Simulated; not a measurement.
# C3H4: interaction energy of a dimer with the counterpoise correction from a Python script

How strongly do two molecules of C3H4 bind, and how much of that is basis error? Aim: the interaction energy of a dimer with the counterpoise correction, for C3H4, run from a script. SMILES: C1=CC1.

Program: an electronic-structure code through its Python package. Level of theory: B3LYP/def2-SVPD. These are calculated values, not measurements.

**1. The system**

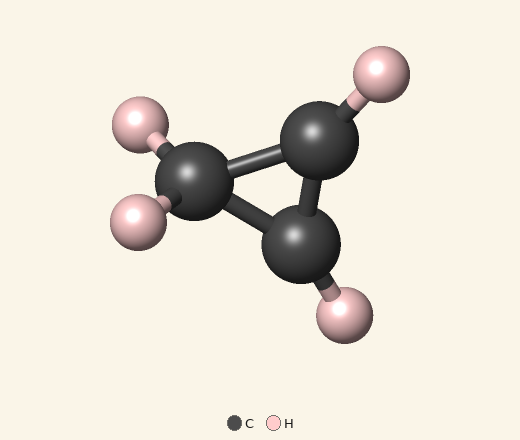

The structure that the script starts from, seen from a chosen angle (carbon dark grey, hydrogen pink).

No structure file is read: the coordinates are typed or built in the script.

**2. The code**

c3h4.py reads:

```python
from dataclasses import dataclass

import dft as az


@dataclass
class RunConfig:
    basis: str = 'def2-SVPD'
    xc: str = 'B3LYP'


settings = RunConfig()

FIRST = [
    ('C', (-0.7101, -0.2956, -0.317)),
    ('C', (0.223, 0.5533, -0.5985)),
    ('C', (0.2796, -0.1916, 0.6037)),
    ('H', (-1.6215, -0.658, -0.6045)),
    ('H', (0.6729, 1.262, -1.2644)),
    ('H', (0.1297, 0.3528, 1.5383)),
    ('H', (1.0261, -1.023, 0.6422)),
]
SECOND = [
    ('C', (0.0901, -3.0087, 3.6422)),
    ('C', (0.112, -3.9033, 2.7096)),
    ('C', (-0.9855, -3.0159, 2.8169)),
    ('H', (0.5637, -2.6679, 4.4813)),
    ('H', (0.6059, -4.6976, 2.1868)),
    ('H', (-1.9414, -3.437, 3.1349)),
    ('H', (-1.0455, -2.2003, 2.0545)),
]

def energy(atoms, ghosts=()):
    molecule = az.Crystal.molecule()
    for symbol, xyz in atoms:
        molecule = molecule.atom(symbol, xyz)
    calc = (
        molecule.calculation()
        .basis(gaussian=settings.basis)
        .functional(settings.xc)
    )
    deck = calc.input()
    if ghosts:
        deck = deck.set(az.key.basis.gaussian.ghost_atoms, [{'symbol': s, 'position_ang': list(xyz)} for s, xyz in ghosts])
    return az.Session.from_dict(deck).plan().execute().report['free_energy_ev']

both = energy(FIRST + SECOND)
alone = energy(FIRST) + energy(SECOND)
ghosted = energy(FIRST, SECOND) + energy(SECOND, FIRST)
print(f'dimer {both:.6f} eV')
print(f'interaction, uncorrected   {23.060548 * (both - alone):8.3f} kcal/mol')
print(f'interaction, counterpoise  {23.060548 * (both - ghosted):8.3f} kcal/mol')
print(f'basis-set superposition    {23.060548 * (alone - ghosted):8.3f} kcal/mol')
```

**3. What the engine is handed**

The engine receives this input (first run):

```yaml
crystal:
  periodic: [false, false, false]
  atoms:
    - { symbol: C, position_ang: [-0.7101, -0.2956, -0.317] }
    - { symbol: C, position_ang: [0.223, 0.5533, -0.5985] }
    - { symbol: C, position_ang: [0.2796, -0.1916, 0.6037] }
    - { symbol: H, position_ang: [-1.6215, -0.658, -0.6045] }
    - { symbol: H, position_ang: [0.6729, 1.262, -1.2644] }
    - { symbol: H, position_ang: [0.1297, 0.3528, 1.5383] }
    - { symbol: H, position_ang: [1.0261, -1.023, 0.6422] }
    - { symbol: C, position_ang: [0.0901, -3.0087, 3.6422] }
    - { symbol: C, position_ang: [0.112, -3.9033, 2.7096] }
    - { symbol: C, position_ang: [-0.9855, -3.0159, 2.8169] }
    - { symbol: H, position_ang: [0.5637, -2.6679, 4.4813] }
    - { symbol: H, position_ang: [0.6059, -4.6976, 2.1868] }
    - { symbol: H, position_ang: [-1.9414, -3.437, 3.1349] }
    - { symbol: H, position_ang: [-1.0455, -2.2003, 2.0545] }
basis:
  gaussian:
    orbitals: def2-SVPD
hamiltonian:
  xc: b3lyp
```

**4. Launch**

Run with:

```
> python c3h4.py
```

Standard output:

```text
dimer -6341.249843 eV
interaction, uncorrected     -0.389 kcal/mol
interaction, counterpoise     0.432 kcal/mol
basis-set superposition       0.820 kcal/mol
```

Run time: 25 s. Hardware: 1 thread of Arm Neoverse V1, shared host; peak memory 0.38 GiB.

**5. What changed from run to run**

The engine's inputs for some of the other runs:

Run 3, against run 1:

```diff
@@ -4,7 +3,0 @@
-    - { symbol: C, position_ang: [-0.7101, -0.2956, -0.317] }
-    - { symbol: C, position_ang: [0.223, 0.5533, -0.5985] }
-    - { symbol: C, position_ang: [0.2796, -0.1916, 0.6037] }
-    - { symbol: H, position_ang: [-1.6215, -0.658, -0.6045] }
-    - { symbol: H, position_ang: [0.6729, 1.262, -1.2644] }
-    - { symbol: H, position_ang: [0.1297, 0.3528, 1.5383] }
-    - { symbol: H, position_ang: [1.0261, -1.023, 0.6422] }
```

Run 4, against run 1:

```diff
@@ -11,7 +10,0 @@
-    - { symbol: C, position_ang: [0.0901, -3.0087, 3.6422] }
-    - { symbol: C, position_ang: [0.112, -3.9033, 2.7096] }
-    - { symbol: C, position_ang: [-0.9855, -3.0159, 2.8169] }
-    - { symbol: H, position_ang: [0.5637, -2.6679, 4.4813] }
-    - { symbol: H, position_ang: [0.6059, -4.6976, 2.1868] }
-    - { symbol: H, position_ang: [-1.9414, -3.437, 3.1349] }
-    - { symbol: H, position_ang: [-1.0455, -2.2003, 2.0545] }
@@ -20,0 +14,8 @@
+    ghost_atoms:
+      - { symbol: C, position_ang: [0.0901, -3.0087, 3.6422] }
+      - { symbol: C, position_ang: [0.112, -3.9033, 2.7096] }
+      - { symbol: C, position_ang: [-0.9855, -3.0159, 2.8169] }
+      - { symbol: H, position_ang: [0.5637, -2.6679, 4.4813] }
+      - { symbol: H, position_ang: [0.6059, -4.6976, 2.1868] }
+      - { symbol: H, position_ang: [-1.9414, -3.437, 3.1349] }
+      - { symbol: H, position_ang: [-1.0455, -2.2003, 2.0545] }
```

Run 5, against run 1:

```diff
@@ -4,7 +3,0 @@
-    - { symbol: C, position_ang: [-0.7101, -0.2956, -0.317] }
-    - { symbol: C, position_ang: [0.223, 0.5533, -0.5985] }
-    - { symbol: C, position_ang: [0.2796, -0.1916, 0.6037] }
-    - { symbol: H, position_ang: [-1.6215, -0.658, -0.6045] }
-    - { symbol: H, position_ang: [0.6729, 1.262, -1.2644] }
-    - { symbol: H, position_ang: [0.1297, 0.3528, 1.5383] }
-    - { symbol: H, position_ang: [1.0261, -1.023, 0.6422] }
@@ -20,0 +14,8 @@
+    ghost_atoms:
+      - { symbol: C, position_ang: [-0.7101, -0.2956, -0.317] }
+      - { symbol: C, position_ang: [0.223, 0.5533, -0.5985] }
+      - { symbol: C, position_ang: [0.2796, -0.1916, 0.6037] }
+      - { symbol: H, position_ang: [-1.6215, -0.658, -0.6045] }
+      - { symbol: H, position_ang: [0.6729, 1.262, -1.2644] }
+      - { symbol: H, position_ang: [0.1297, 0.3528, 1.5383] }
+      - { symbol: H, position_ang: [1.0261, -1.023, 0.6422] }
```

Lines on the test bed's own set-up are left out of the output.

**6. The runs side by side**

The 5 runs, in the order started:

| run | system | ghost atoms | energy (eV) | SCF cycles | CPU time (s) |
| --- | --- | --- | --- | --- | --- |
| 1 | C6H8 | not set | -6341.2498 | 17 | 8.3 |
| 2 | C3H4 | not set | -3170.6164 | 15 | 1.9 |
| 3 | C3H4 | not set | -3170.6166 | 15 | 1.9 |
| 4 | C3H4 | a list of 7 | -3170.6363 | 15 | 6 |
| 5 | C3H4 | a list of 7 | -3170.6323 | 15 | 6 |

Totals carry meaning only in balanced differences at one level of theory.

**7. Outcome**

| quantity | value |
| --- | --- |
| interaction energy, uncorrected | -0.389 kcal/mol |
| interaction energy, counterpoise | 0.432 kcal/mol |
| runs compared | 5 |

What this shows: The counterpoise correction turns the binding into repulsion: what looked like attraction was the basis set's error. Uncorrected it is -0.389 kcal/mol, with the counterpoise correction 0.432 kcal/mol; the difference, 0.82 kcal/mol, is the superposition error. The sign changes with the correction, so this basis doesn't settle it. Caveats:
- The dimer is a generated trial pose of unrelaxed monomers, not a minimum, so the figure is no binding energy, and the basis set is small.
- b3lyp holds the VWN-RPA fit, as in Gaussian; the form of ORCA and Turbomole is b3lyp5.
- This level lacks the dispersion part of the attraction (electrostatics and induction are there), which can decide the sign where the interaction is weak.
